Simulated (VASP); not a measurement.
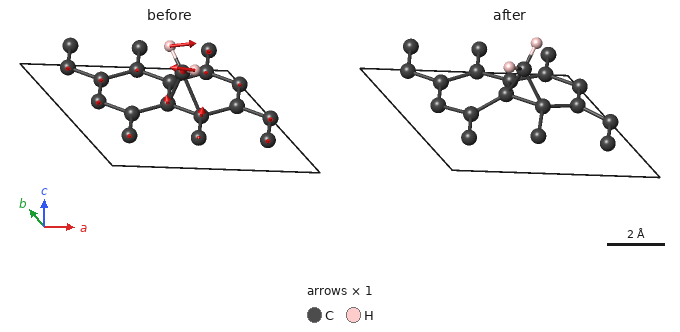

The structure of a slab of composition H₂C₁₉ before (left) and after (right) a relaxation, at one scale. The red arrows give the displacements, at their true length.

The picture is a ball-and-stick view of the cell of the calculation, outlined in the plane, without the vacuum (origin shifted), seen from a free direction.

The run lets the atoms move in a fixed cell.

The calculation used Kohn-Sham DFT of a periodic cell, PBE with D3(BJ), VASP PAW PBE potentials, recommended in VASP.

Input
```
ALGO = Fast ; EDIFF = 1E-6
EDIFFG = -0.03 ; ENCUT = 520
GGA = PE ; IBRION = 2
ISIF = 2 ; ISMEAR = 0
IVDW = 12 ; LASPH = T
LCHARG = F ; LREAL = Auto
LWAVE = F ; NELM = 100
NSW = 80 ; PREC = Accurate
SIGMA = 0.02
```

Launched with:
```bash
cat potpaw_PBE.64/C/POTCAR potpaw_PBE.64/H/POTCAR > POTCAR
mpirun -np 1 vasp_std > vasp.out
```

Q: Describe what moved and what it gained.

A: The run was cut off at its time limit before the relaxation converged, so the last structure is only a point on the way. The energy falls by 2.935 eV per cell of the calculation in 26 geometry steps. Largest force component: 3 eV/Å at the start, 0.45 eV/Å at the end. The atom that moves furthest relative to the layer's centre is an H atom (0.99 Å at 77° to the normal (+c side)). Largest moves by element: H 0.99 Å, C 0.42 Å. The cell doesn't change. Some distances before and after: C–C 1.715 → 1.519 Å, C–C 1.424 → 1.559 Å, C–C 1.424 → 1.478 Å, C–C 1.560 → 1.528 Å. Among the angles between lasting bonds that change: C–C–H 152.3° → 119.3°, C–C–H 93.4° → 117.1°, C–C–H 137.9° → 117.1°. At step 1 the optimiser overshot: the energy rose above the start, and later steps came back.

Time and hardware: the PBE+D3(BJ) relaxation behind this (21 atoms in its input) was stopped at its time limit after 61 min of wall time on one MPI rank of Intel Xeon Platinum 8259CL (Skylake/Cascade Lake). The host was shared with other jobs, which can slow a run.
